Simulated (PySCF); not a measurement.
```xyz
5
charge 0, multiplicity 1
Ru    0.0123    0.0485    0.0783
O    -0.3045   -0.9367    1.3871
O     1.5937    0.5764    0.1283
O    -1.0257    1.3549    0.0758
S    -0.2758   -1.0431   -1.6694
```

Work out the structure from the coordinates.

Formula RuSO₃. Its SMILES string is `[O]=[Ru](=[O])(=[O])=[S]`. This geometry has C3v symmetry. Coordination: 1 Ru tetrahedral.

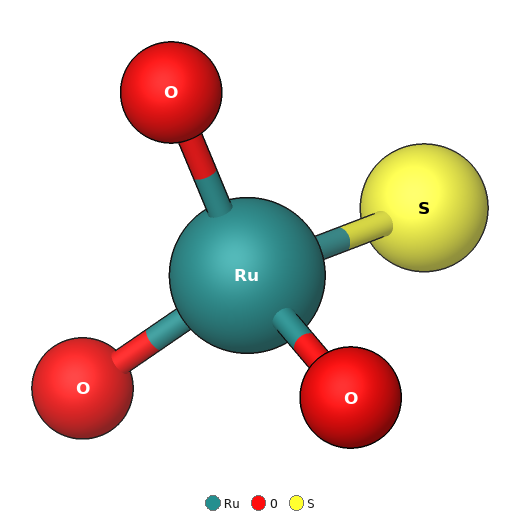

Figure made from data computed with PySCF.

Time and hardware: the wB97X-D/pcSseg-1 Ru:def2-TZVP NMR shielding run behind this (5 atoms in its input) took 14 s of wall time on one thread (processor not recorded).
